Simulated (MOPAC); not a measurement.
Property calculation, with input and output: C$_{3}$H$_{8}$AlBO

C$_{3}$H$_{8}$AlBO, SMILES C=CCB[O][AlH2], computed with PM3, closed shell (MOPAC 23.2.5).

The geometry was optimised with PM3.

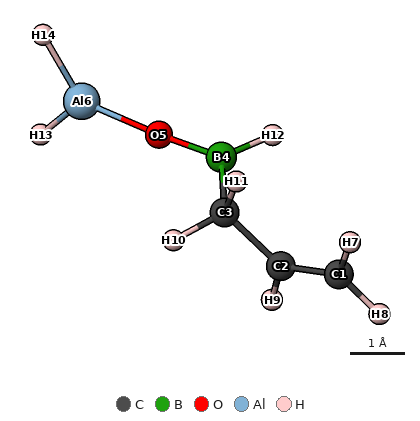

*The structure as given in the input (ball-and-stick view, seen at a tilt; atoms are numbered from 1 in the order of the input). Sticks mark near contacts.*

The input (mol.mop)
```
pm3 bonds disp 1scf vectors threads=1 aux(precision=6)
C3H8AlBO

C -2.908494 1 0.210946 1 0.365865 1
C -1.661756 1 0.660894 1 0.271218 1
C -0.470612 1 -0.143368 1 0.641592 1
B 0.408801 1 -0.385559 1 -0.636393 1
O 1.727421 1 -0.298588 1 -0.561538 1
Al 3.429351 1 -0.235110 1 -0.568559 1
H -3.157318 1 -0.787063 1 0.716145 1
H -3.769750 1 0.813389 1 0.094483 1
H -1.458820 1 1.676524 1 -0.091262 1
H 0.067383 1 0.362088 1 1.465348 1
H -0.750709 1 -1.146097 1 1.028059 1
H -0.070073 1 -0.651693 1 -1.646527 1
H 4.249803 1 1.033152 1 -0.861598 1
H 4.345844 1 -1.430590 1 -0.254684 1
```

Hardware: 1 thread of Arm Neoverse N1, 16 GiB of memory available, shared host.

Launched with:
```bash
mopac mol.mop
```

Output
```
MOPAC v23.2.5
PM3 CALCULATION RESULTS

 *  PM3        - The PM3 Hamiltonian to be used
 *  1SCF       - DO 1 SCF AND THEN STOP
 *  THREADS=1  - MULTI-THREADING NOT USED
 *  AUX        - OUTPUT AUXILIARY INFORMATION
 *  VECTORS    - FINAL EIGENVECTORS TO BE PRINTED
 *  DISP       - PRINT DISPERSION AND HYDROGEN BOND ENERGIES
 *  BONDS      - FINAL BOND-ORDER MATRIX TO BE PRINTED
pm3 bonds disp 1scf vectors threads=1 aux(precision=6)
 C3H8AlBO

   ATOM   CHEMICAL          X               Y               Z
  NUMBER   SYMBOL      (ANGSTROMS)     (ANGSTROMS)     (ANGSTROMS)

     1       C         -2.90849400  *   0.21094600  *   0.36586500  *
     2       C         -1.66175600  *   0.66089400  *   0.27121800  *
     3       C         -0.47061200  *  -0.14336800  *   0.64159200  *
     4       B          0.40880100  *  -0.38555900  *  -0.63639300  *
     5       O          1.72742100  *  -0.29858800  *  -0.56153800  *
     6      Al          3.42935100  *  -0.23511000  *  -0.56855900  *
     7       H         -3.15731800  *  -0.78706300  *   0.71614500  *
     8       H         -3.76975000  *   0.81338900  *   0.09448300  *
     9       H         -1.45882000  *   1.67652400  *  -0.09126200  *
    10       H          0.06738300  *   0.36208800  *   1.46534800  *
    11       H         -0.75070900  *  -1.14609700  *   1.02805900  *
    12       H         -0.07007300  *  -0.65169300  *  -1.64652700  *
    13       H          4.24980300  *   1.03315200  *  -0.86159800  *
    14       H          4.34584400  *  -1.43059000  *  -0.25468400  *

          CARTESIAN COORDINATES

    NO.       ATOM           X           Y           Z

     1         C         -2.9085      0.2109      0.3659
     2         C         -1.6618      0.6609      0.2712
     3         C         -0.4706     -0.1434      0.6416
     4         B          0.4088     -0.3856     -0.6364
     5         O          1.7274     -0.2986     -0.5615
     6        Al          3.4294     -0.2351     -0.5686
     7         H         -3.1573     -0.7871      0.7161
     8         H         -3.7698      0.8134      0.0945
     9         H         -1.4588      1.6765     -0.0913
    10         H          0.0674      0.3621      1.4653
    11         H         -0.7507     -1.1461      1.0281
    12         H         -0.0701     -0.6517     -1.6465
    13         H          4.2498      1.0332     -0.8616
    14         H          4.3458     -1.4306     -0.2547

           Empirical Formula: C3 H8 O B Al  =    14 atoms

      MOLECULAR POINT GROUP   :   C1

      RHF CALCULATION, NO. OF DOUBLY OCCUPIED LEVELS = 16

 -------------------------------------------------------------------------------
 pm3 bonds disp 1scf vectors threads=1 aux(precision=6)
 C3H8AlBO

     1SCF WAS SPECIFIED, SO BFGS WAS NOT USED
     SCF FIELD WAS ACHIEVED

                              PM3 CALCULATION

          FINAL HEAT OF FORMATION =        -29.26012 KCAL/MOL =    -122.42436 KJ/MOL

          TOTAL ENERGY            =     -21169.47737 KCAL/MOL = ELECTRONIC ENERGY + CORE-CORE REPULSION
          ENERGY OF ATOMS         =      21140.21724 KCAL/MOL
                              SUM =        -29.26012 KCAL/MOL
          DISPERSION ENERGY       =          0.00000 KCAL/MOL
                              SUM =        -29.26012 KCAL/MOL = FINAL HEAT OF FORMATION

          TOTAL ENERGY            =       -917.99542 EV
          ELECTRONIC ENERGY       =      -3223.31285 EV
          CORE-CORE REPULSION     =       2305.31742 EV
          COSMO AREA              =        162.83 SQUARE ANGSTROMS
          COSMO VOLUME            =        152.72 CUBIC ANGSTROMS

          IONIZATION POTENTIAL    =          9.784056 EV
          HOMO LUMO ENERGIES (EV) =         -9.784 -2.194
          NO. OF FILLED LEVELS    =         16
          MOLECULAR WEIGHT        =         97.8871         POINT GROUP:  C1

          MOLECULAR DIMENSIONS (Angstroms)

            Atom       Atom       Distance
            H    14    H     8     8.42735
            H    13    H     7     3.94877
            H    12    H    10     3.26422

          SCF CALCULATIONS        =          1

          WALL-CLOCK TIME         =      0.023 SECONDS
          COMPUTATION TIME        =      0.016 SECONDS

   ATOM   CHEMICAL          X               Y               Z
  NUMBER   SYMBOL      (ANGSTROMS)     (ANGSTROMS)     (ANGSTROMS)

     1       C         -2.90849400  *   0.21094600  *   0.36586500  *
     2       C         -1.66175600  *   0.66089400  *   0.27121800  *
     3       C         -0.47061200  *  -0.14336800  *   0.64159200  *
     4       B          0.40880100  *  -0.38555900  *  -0.63639300  *
     5       O          1.72742100  *  -0.29858800  *  -0.56153800  *
     6      Al          3.42935100  *  -0.23511000  *  -0.56855900  *
     7       H         -3.15731800  *  -0.78706300  *   0.71614500  *
     8       H         -3.76975000  *   0.81338900  *   0.09448300  *
     9       H         -1.45882000  *   1.67652400  *  -0.09126200  *
    10       H          0.06738300  *   0.36208800  *   1.46534800  *
    11       H         -0.75070900  *  -1.14609700  *   1.02805900  *
    12       H         -0.07007300  *  -0.65169300  *  -1.64652700  *
    13       H          4.24980300  *   1.03315200  *  -0.86159800  *
    14       H          4.34584400  *  -1.43059000  *  -0.25468400  *

                             CARTESIAN COORDINATES

   1    C       -2.908494000     0.210946000     0.365865000
   2    C       -1.661756000     0.660894000     0.271218000
   3    C       -0.470612000    -0.143368000     0.641592000
   4    B        0.408801000    -0.385559000    -0.636393000
   5    O        1.727421000    -0.298588000    -0.561538000
   6   Al        3.429351000    -0.235110000    -0.568559000
   7    H       -3.157318000    -0.787063000     0.716145000
   8    H       -3.769750000     0.813389000     0.094483000
   9    H       -1.458820000     1.676524000    -0.091262000
  10    H        0.067383000     0.362088000     1.465348000
  11    H       -0.750709000    -1.146097000     1.028059000
  12    H       -0.070073000    -0.651693000    -1.646527000
  13    H        4.249803000     1.033152000    -0.861598000
  14    H        4.345844000    -1.430590000    -0.254684000

           Empirical Formula: C3 H8 O B Al  =    14 atoms

      MOLECULAR POINT GROUP   :   C1

                EIGENVECTORS

   Root No.       8         9        10        11        12        13        14        15

                 8 A       9 A      10 A      11 A      12 A      13 A      14 A      15 A

               -15.457   -14.881   -14.353   -12.547   -12.355   -12.019   -11.028   -10.821

  S   C    1    0.0201    0.0197    0.0163    0.0650   -0.0467    0.0461   -0.0297    0.0172
  Px  C    1    0.0626    0.2087    0.1689    0.2062   -0.1291   -0.0802   -0.0864    0.0223
  Py  C    1   -0.2800   -0.0887    0.3171   -0.0901    0.0276    0.4040    0.1325   -0.0092
  Pz  C    1    0.1485   -0.0597   -0.0965    0.1103   -0.0542   -0.1505    0.2647   -0.0462
  S   C    2    0.0315    0.0176   -0.0927   -0.0378    0.0366   -0.0064    0.0233    0.0098
  Px  C    2    0.1639   -0.1137   -0.3850   -0.1819    0.1275    0.0815    0.0594    0.0075
  Py  C    2   -0.2229   -0.2067    0.0295   -0.0148    0.0264   -0.4020    0.0986   -0.0582
  Pz  C    2    0.1738   -0.1337   -0.0100    0.0933   -0.0583    0.1545    0.3356   -0.0369
  S   C    3    0.0065   -0.0698    0.0533   -0.0382    0.0182    0.1045   -0.1027    0.0311
  Px  C    3   -0.1918    0.0292    0.1883    0.3343   -0.2244   -0.1925   -0.2500    0.0850
  Py  C    3    0.2593   -0.1112   -0.2419    0.3196   -0.2208    0.2893    0.0002    0.1024
  Pz  C    3    0.0917   -0.4284    0.2086    0.0896   -0.0580   -0.1248    0.2538   -0.1049
  S   B    4   -0.0892    0.1362    0.0205    0.1319   -0.0424    0.0037    0.0377    0.0064
  Px  B    4    0.1982   -0.1932   -0.0612   -0.0677    0.1307    0.0008   -0.0167    0.0031
  Py  B    4    0.2698    0.1529    0.1236    0.0152   -0.0059    0.0435   -0.1339   -0.1441
  Pz  B    4   -0.1184    0.2611   -0.1149   -0.0371    0.0369    0.0023   -0.2690    0.1328
  S   O    5   -0.0113    0.0278   -0.0156   -0.0314    0.0299    0.0096   -0.0082   -0.0013
  Px  O    5   -0.2985    0.0696    0.1116    0.1273   -0.1598   -0.0277    0.0098    0.0227
  Py  O    5    0.4556    0.3493    0.4621   -0.0787    0.0491   -0.0605    0.0677   -0.3728
  Pz  O    5   -0.2207    0.4687   -0.2687    0.0823   -0.0390    0.0083    0.5371   -0.0677
  S  Al    6   -0.1122    0.0377    0.0580    0.2963    0.2952    0.0094    0.0009    0.0038
  Px Al    6    0.0965   -0.0538   -0.0495    0.1577    0.3979    0.0347   -0.0228   -0.0254
  Py Al    6    0.1820    0.1253    0.2168   -0.0772    0.0784   -0.0966    0.2328    0.5474
  Pz Al    6   -0.0741    0.1315   -0.0996    0.0540   -0.0269    0.0198    0.2034   -0.2123
  S   H    7    0.2157    0.0153   -0.2624    0.0867   -0.0293   -0.3654   -0.0309   -0.0096
  S   H    8   -0.1662   -0.1431    0.0577   -0.1757    0.0902    0.3382    0.0574    0.0011
  S   H    9   -0.1476   -0.1190   -0.0824   -0.0877    0.0809   -0.3870    0.0130   -0.0415
  S   H   10    0.0699   -0.3011    0.1368    0.3130   -0.2157    0.0061    0.0142    0.0256
  S   H   11   -0.1088   -0.0845    0.2005   -0.3138    0.2187   -0.2042    0.0936   -0.1292
  S   H   12   -0.0916   -0.0361    0.0872    0.1583   -0.1071   -0.0195    0.3323   -0.0906
  S   H   13    0.0453    0.0439    0.1305    0.2765    0.5004   -0.0373    0.1281    0.4512
  S   H   14   -0.1085   -0.0347   -0.0828    0.3832    0.4221    0.0863   -0.1361   -0.4511

   Root No.      16        17        18        19        20        21        22        23

                16 A      17 A      18 A      19 A      20 A      21 A      22 A      23 A

                -9.784    -2.194     0.476     0.682     1.339     1.854     2.676     3.685

  S   C    1    0.0093    0.0051    0.0097   -0.0074   -0.0079    0.0255   -0.0152   -0.3766
  Px  C    1   -0.0196    0.0037    0.0025   -0.0048    0.0270    0.0373   -0.0095   -0.0838
  Py  C    1    0.2126    0.0112    0.0509   -0.0381   -0.2239   -0.0481    0.0035   -0.0683
  Pz  C    1    0.5999    0.0285    0.1199   -0.0811   -0.5952   -0.2052    0.0484    0.0354
  S   C    2   -0.0047   -0.0043   -0.0298    0.0390    0.0280   -0.0955    0.0376    0.4808
  Px  C    2   -0.0456   -0.0052   -0.0191    0.0261   -0.0189   -0.0764    0.0271    0.0422
  Py  C    2    0.1989    0.0019   -0.0101    0.0115    0.2121    0.1213   -0.0511   -0.0710
  Pz  C    2    0.5116   -0.0108   -0.1038    0.0765    0.5988    0.2060   -0.0509    0.0057
  S   C    3    0.0373    0.0466    0.0737   -0.0039    0.0029    0.0232   -0.0658   -0.4189
  Px  C    3    0.0898    0.0503    0.0666    0.0120    0.0201   -0.0151   -0.0240    0.1482
  Py  C    3   -0.0765   -0.0116   -0.0062    0.0048    0.0066    0.0446    0.0019   -0.1104
  Pz  C    3   -0.2766   -0.0813   -0.0857   -0.0069    0.0194    0.0137    0.0603    0.1466
  S   B    4    0.0853   -0.0052   -0.1203    0.0059    0.0776    0.0314    0.1580    0.1786
  Px  B    4   -0.0715    0.0191   -0.1050    0.0078   -0.0366   -0.0409    0.1336   -0.1530
  Py  B    4    0.0418   -0.0049    0.0137   -0.3884   -0.1927    0.7233   -0.0063    0.1108
  Pz  B    4    0.2201   -0.0271   -0.0424    0.1046    0.1328   -0.1466    0.0232    0.1441
  S   O    5   -0.0039   -0.0035    0.2887    0.0175    0.0332    0.0009   -0.1217    0.0318
  Px  O    5    0.0381    0.0086    0.2314    0.0139    0.0637    0.0424   -0.0307    0.0579
  Py  O    5   -0.0049   -0.0792   -0.0023    0.0858    0.1305   -0.3802    0.0099   -0.0419
  Pz  O    5   -0.2193   -0.3226    0.0093   -0.0256   -0.0632    0.0851   -0.0001   -0.0491
  S  Al    6    0.0209   -0.0059   -0.2354   -0.0141    0.0037    0.0259    0.7869   -0.0941
  Px Al    6   -0.0266   -0.0094    0.8006    0.0286    0.1478    0.0302    0.1732    0.0413
  Py Al    6   -0.0554    0.2223    0.0084    0.6027   -0.1664    0.2694    0.0045    0.0144
  Pz Al    6   -0.1249    0.9043   -0.0004   -0.1451    0.0624   -0.0592    0.0045    0.0112
  S   H    7    0.0064    0.0011    0.0042   -0.0025    0.0019    0.0085   -0.0057    0.1777
  S   H    8   -0.0129   -0.0037   -0.0118    0.0079    0.0062   -0.0259    0.0198    0.2793
  S   H    9   -0.0032   -0.0025   -0.0039   -0.0013   -0.0072    0.0037   -0.0002   -0.3295
  S   H   10   -0.2019   -0.0148    0.0352    0.0193   -0.1080   -0.1264    0.0080    0.1481
  S   H   11   -0.0330   -0.0106   -0.0161   -0.0831   -0.0532    0.1759    0.0237    0.1497
  S   H   12   -0.1553   -0.0906    0.1404    0.0084    0.0113   -0.0010   -0.0852   -0.0692
  S   H   13   -0.0222   -0.0014   -0.1712   -0.4711    0.0656   -0.1850   -0.3623    0.0178
  S   H   14    0.0230   -0.0016   -0.2049    0.4454   -0.1689    0.1346   -0.3653    0.0261

              NET ATOMIC CHARGES AND DIPOLE CONTRIBUTIONS

  ATOM NO.   TYPE          CHARGE      No. of ELECS.   s-Pop       p-Pop
    1          C          -0.181265        4.1813     1.18304     2.99822
    2          C          -0.094153        4.0942     1.18383     2.91033
    3          C          -0.129714        4.1297     1.13001     2.99971
    4          B          -0.046835        3.0468     1.05823     1.98860
    5          O          -0.313648        6.3136     1.65873     4.65492
    6         Al           0.616069        2.3839     0.52045     1.86348
    7          H           0.080778        0.9192     0.91922
    8          H           0.078134        0.9219     0.92187
    9          H           0.092169        0.9078     0.90783
   10          H           0.071510        0.9285     0.92849
   11          H           0.082611        0.9174     0.91739
   12          H           0.053709        0.9463     0.94629
   13          H          -0.154328        1.1543     1.15433
   14          H          -0.155038        1.1550     1.15504
 DIPOLE           X         Y         Z       TOTAL
 POINT-CHG.     1.066    -0.009     0.053     1.067
 HYBRID        -0.337    -0.020     0.207     0.396
 SUM            0.728    -0.030     0.260     0.774

          ATOMIC ORBITAL ELECTRON POPULATIONS

     Atom    s        px        py        pz
    1  C   1.18304   0.96232   1.00724   1.02867
    2  C   1.18383   0.94145   0.98225   0.98663
    3  C   1.13001   0.99296   0.99640   1.01035
    4  B   1.05823   0.67209   0.43732   0.87920
    5  O   1.65873   1.32626   1.63090   1.69776
    6 Al   0.52045   0.58769   0.97303   0.30276
    7  H   0.91922
    8  H   0.92187
    9  H   0.90783
   10  H   0.92849
   11  H   0.91739
   12  H   0.94629
   13  H   1.15433
   14  H   1.15504

          BONDING CONTRIBUTION OF EACH M.O.

  1.1927  1.7645  1.8216  1.7490  1.9099  1.8555  1.9555  1.7775  1.6242  1.7113
  2.0110  2.0147  2.0851  1.6925  1.7254  1.9602 -0.8707 -1.4851 -1.9591 -1.9807
 -1.5596 -1.5446 -2.0981 -1.9985 -1.9191 -2.0040 -1.9311 -1.9529 -1.9830 -1.7901
 -1.8743 -1.8999

            (VALENCIES)   BOND ORDERS

     1  C     (3.960)     2  C 1.966     8  H 0.975     7  H 0.971     4  B 0.015    10  H 0.014

     2  C     (3.959)     1  C 1.966     3  C 0.992     9  H 0.963     4  B 0.018

     3  C     (3.978)     2  C 0.992     4  B 0.977    10  H 0.961    11  H 0.946     6 Al 0.034     5  O 0.026
                         12  H 0.014

     4  B     (3.478)     5  O 1.447     3  C 0.977    12  H 0.937     6 Al 0.034    11  H 0.026     2  C 0.018
                          1  C 0.015

     5  O     (2.552)     4  B 1.447     6 Al 1.031     3  C 0.026

     6 Al     (3.006)     5  O 1.031    13  H 0.935    14  H 0.935     3  C 0.034     4  B 0.034    12  H 0.029

     7  H     (0.993)     1  C 0.971

     8  H     (0.994)     1  C 0.975

     9  H     (0.992)     2  C 0.963

    10  H     (0.995)     3  C 0.961     1  C 0.014

    11  H     (0.993)     3  C 0.946     4  B 0.026

    12  H     (0.997)     4  B 0.937     6 Al 0.029     3  C 0.014

    13  H     (0.976)     6 Al 0.935    14  H 0.023

    14  H     (0.976)     6 Al 0.935    13  H 0.023

 *                    *
 * JOB ENDED NORMALLY *
 *                    *

 TOTAL JOB TIME:             0.04 SECONDS

 == MOPAC DONE ==
```

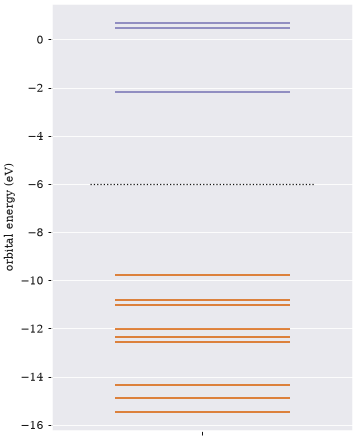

*Orbital energies near the frontier; the dotted line parts filled from empty levels, and levels within 0.02 eV of each other stand side by side.*

Highest filled −9.78 eV, lowest empty −2.19 eV, 7.59 eV apart.

Key numbers

```csv
quantity,value
outcome,converged
total energy,−33.735709 hartree
dispersion energy,0.000000 hartree
heat of formation,−29.26 kcal/mol
basis functions,32
HOMO,−9.78 eV
LUMO,−2.19 eV
dipole moment,0.77 D
peak memory,0.12 GiB
```

Remarks

MOPAC's energies along a path are heats of formation.
